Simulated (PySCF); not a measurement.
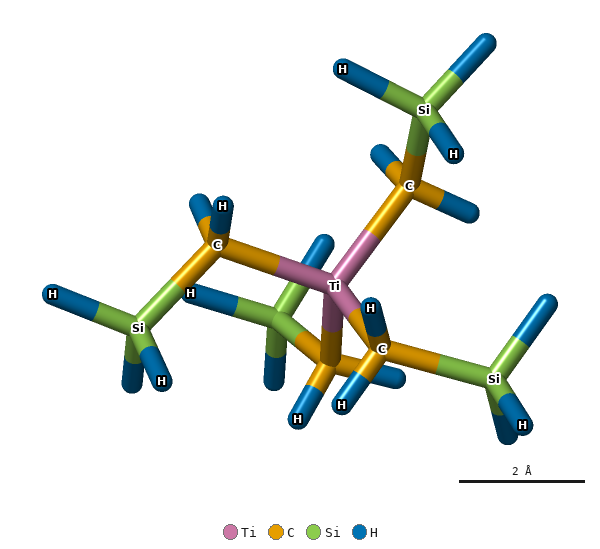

*The structure (stick view, seen at a tilt). Sticks mark near contacts.*

Bond lengths as drawn: C–H 1.11 Å, C–Si 1.87 Å, C–Ti 2.05 Å and H–Si 1.50 Å.

**C$_{4}$H$_{20}$Si$_{4}$Ti: excited-state calculation**

- system: C$_{4}$H$_{20}$Si$_{4}$Ti (Ti(CH2SiH3)4)
- method: TDDFT wB97X-D/def2-SVPD, vertical, gas phase, core orbitals frozen in the response (PySCF 2.14.0)

The geometry comes from this level: PBE0-D3(BJ)/def2-SVP. It belongs to a series of runs on one base structure; here: ligand (all four): Cl to CH2SiH3.

### Log
```
coarse grid: 103264 points
cycle   1  E = -2171.0628662654  dE = -5.256e-02  |g| = 7.660e-01  |ddm| = 6.335e+00
cycle   2  E = -2170.7879357099  dE =  2.749e-01  |g| = 1.427e+00  |ddm| = 3.716e+00
cycle   3  E = -2171.2081477747  dE = -4.202e-01  |g| = 2.529e-01  |ddm| = 3.208e+00
cycle   4  E = -2171.2255143548  dE = -1.737e-02  |g| = 7.615e-02  |ddm| = 8.060e-01
cycle   5  E = -2171.2273344798  dE = -1.820e-03  |g| = 7.515e-03  |ddm| = 2.592e-01
cycle   6  E = -2171.2273724173  dE = -3.794e-05  |g| = 2.028e-03  |ddm| = 3.220e-02
cycle   7  E = -2171.2273762483  dE = -3.831e-06  |g| = 8.004e-04  |ddm| = 8.005e-03
final grid: 213232 points
cycle   8  E = -2171.2272044011  dE = -1.663e-06  |g| = 1.006e-03  |ddm| = 1.909e-02
cycle   9  E = -2171.2272040004  dE =  4.008e-07  |g| = 1.704e-03  |ddm| = 6.991e-03
cycle  10  E = -2171.2272047316  dE = -7.313e-07  |g| = 1.468e-04  |ddm| = 4.680e-03
cycle  11  E = -2171.2272047457  dE = -1.403e-08  |g| = 6.609e-05  |ddm| = 5.300e-04
cycle  12  E = -2171.2272047504  dE = -4.762e-09  |g| = 2.879e-05  |ddm| = 2.691e-04
cycle  13  E = -2171.2272047514  dE = -9.495e-10  |g| = 1.161e-05  |ddm| = 8.615e-05
```

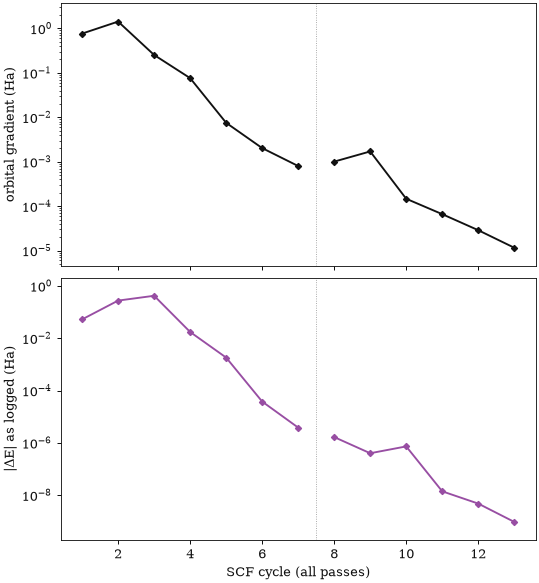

*Convergence of the self-consistent field: orbital gradient and size of the energy change against the SCF cycle. The dotted line marks the change from a coarse to the final integration grid.*

The first 7 cycles use a coarse grid, the final grid takes over at cycle 8, and the field converges after 13 cycles in all.

```
converged SCF energy = -2171.2272047514

Static polarisability (au): isotropic 205.412, principal 193.593 194.006 228.638

Singlet excitations
state   eV       nm        f      main configurations
  1   3.8245    324.2   0.00066   H->L+1 0.61, H->L 0.28
  2   3.8319    323.6   0.00065   H-1->L+1 0.79, H-1->L 0.09
  3   3.8470    322.3   0.00000   H-2->L 0.85
  4   4.0749    304.3   0.00060   H-2->L+1 0.87
  5   4.1015    302.3   0.00284   H->L 0.58, H->L+1 0.21
  6   4.1043    302.1   0.00301   H-1->L 0.73
  7   4.7409    261.5   0.00005   H-3->L+1 0.88
  8   4.7705    259.9   0.00814   H-3->L 0.86
  9   5.0218    246.9   0.00966   H->L+2 0.64, H-2->L+3 0.20
 10   5.0276    246.6   0.01012   H-1->L+2 0.64, H-2->L+4 0.20
 11   5.1525    240.6   0.00002   H-1->L+3 0.33, H->L+4 0.32, H->L+3 0.14
 12   5.2312    237.0   0.00009   H-2->L+2 0.64, H->L+3 0.10, H-1->L+4 0.08
 13   5.3692    230.9   0.01034   H-1->L+4 0.45, H->L+3 0.42
 14   5.3821    230.4   0.04809   H-2->L+3 0.62, H->L+2 0.15
 15   5.3915    230.0   0.04726   H-2->L+4 0.64, H-1->L+2 0.15

Triplet excitations (Tamm-Dancoff, eV): 3.6065 3.6135 3.6311 3.6396
```

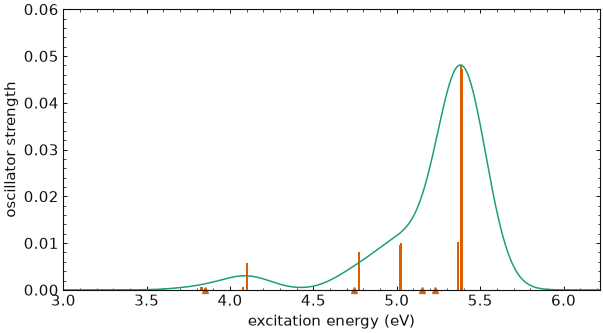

*Computed excitations as sticks (degenerate states added up, dark ones marked on the axis), with a Gaussian envelope of 0.35 eV full width at half maximum, scaled to the tallest.*

Of the 15 states the lowest lies at 3.82 eV (f = 0.001); the strongest line is at 5.38 eV, or 230 nm (f = 0.048).

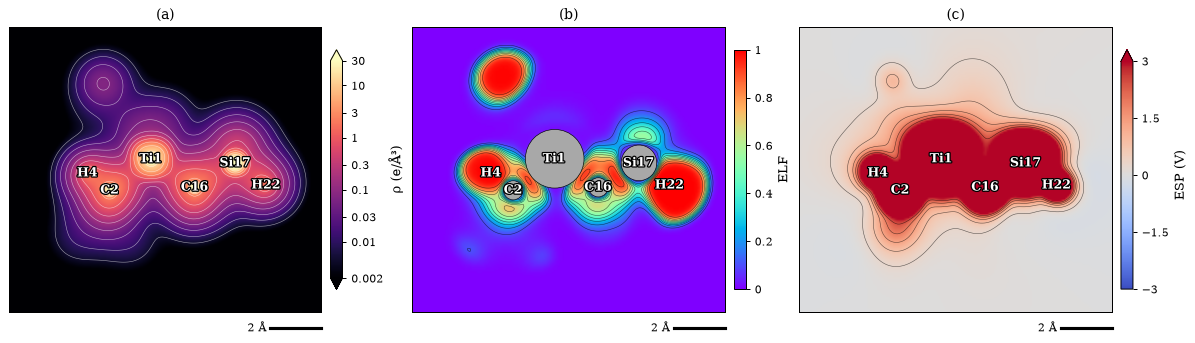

*(a) electron density; (b) ELF; (c) molecular electrostatic potential on the plane of atoms C2, Ti1 and C16. Grey discs, where drawn, cover atomic cores.*

The section cuts through Ti, C, H and Si sites. C–Si (1.87 Å): ρ at the midpoint is about 0.92 e/Å³; the ELF peaks at about 0.95 between the atoms, which marks a shared electron pair. C–Ti (2.05 Å): ρ is about 0.79 e/Å³ halfway; the ELF peaks at about 0.90 in the valence shell of C, 0.7 Å from its nucleus, and is about 0.55 at the midpoint. The potential has no marked negative region in this plane.

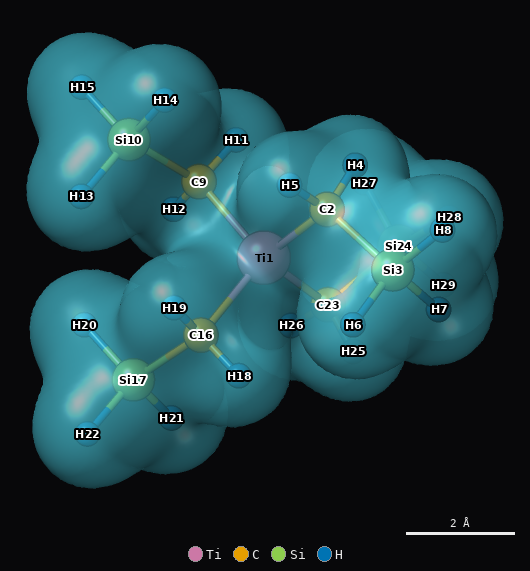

*Isosurface of the total electron density at 0.05 e/Å³ (cyan), seen from the side.*

At this value the surface is in one piece. On the grid the lowest density along these lines, outside the cores, is 0.77 e/Å³ (C–Si, 1.87 Å), 0.8 e/Å³ (C–Ti, 2.05 Å), 1.7 e/Å³ (C–H, 1.11 Å) and 0.76 e/Å³ (Si–H, 1.50 Å).

This output came from the following input.

### The input
```
{"job": {"kind": "uv", "xc": "wB97X-D", "basis": "def2-SVPD", "ip": false, "nstates": 15}, "charge": 0, "multiplicity": 1}
Ti     0.007654    -0.014749    -0.001979
C      0.025397    -0.040283     2.045746
Si    -1.650883    -0.099274     2.873924
H      0.635257    -0.923276     2.317620
H      0.576726     0.867857     2.356766
H     -2.398842     1.165675     2.586842
H     -2.463451    -1.239527     2.342378
H     -1.566201    -0.256902     4.360835
C      1.934906    -0.023387    -0.694395
Si     2.953826     1.501745    -0.324622
H      2.407839    -0.921763    -0.253031
H      1.849727    -0.182024    -1.786839
H      2.278894     2.726905    -0.857477
H      3.101626     1.668847     1.156260
H      4.327637     1.443074    -0.918225
C     -0.945329     1.675953    -0.656872
Si    -0.927046     1.948969    -2.507762
H     -1.986330     1.602033    -0.288029
H     -0.448801     2.512542    -0.128197
H      0.479465     1.986241    -3.019884
H     -1.631963     0.820175    -3.194474
H     -1.596832     3.224778    -2.917856
C     -0.986065    -1.665974    -0.695532
Si    -0.423531    -3.321009    -0.029180
H     -2.049377    -1.488119    -0.443448
H     -0.883721    -1.638089    -1.797664
H      1.018587    -3.545988    -0.366618
H     -0.553295    -3.357486     1.461532
H     -1.205393    -4.469121    -0.589278
```

The first line tells a small driver script what to run in PySCF; the rest is the geometry in Å.

Run as:
```bash
OMP_NUM_THREADS=2 python <driver script> task.json out
```

### Results in brief

| quantity | value |
| --- | --- |
| outcome | converged |
| total energy | −2171.227205 hartree |
| HOMO | −9.72 eV |
| LUMO | −0.12 eV |
| dipole moment | 0.05 D |
| mean polarisability | 205.41 a.u. |
| lowest singlet excitation | 3.82 eV |
| hardware | 2 CPU threads, shared host |
| wall time | 6.3 min (CPU time 13 min) |
| peak memory | 3.3 GiB |

Hardware: 2 threads of Intel Xeon Platinum 8259CL. The machine was shared with other jobs.
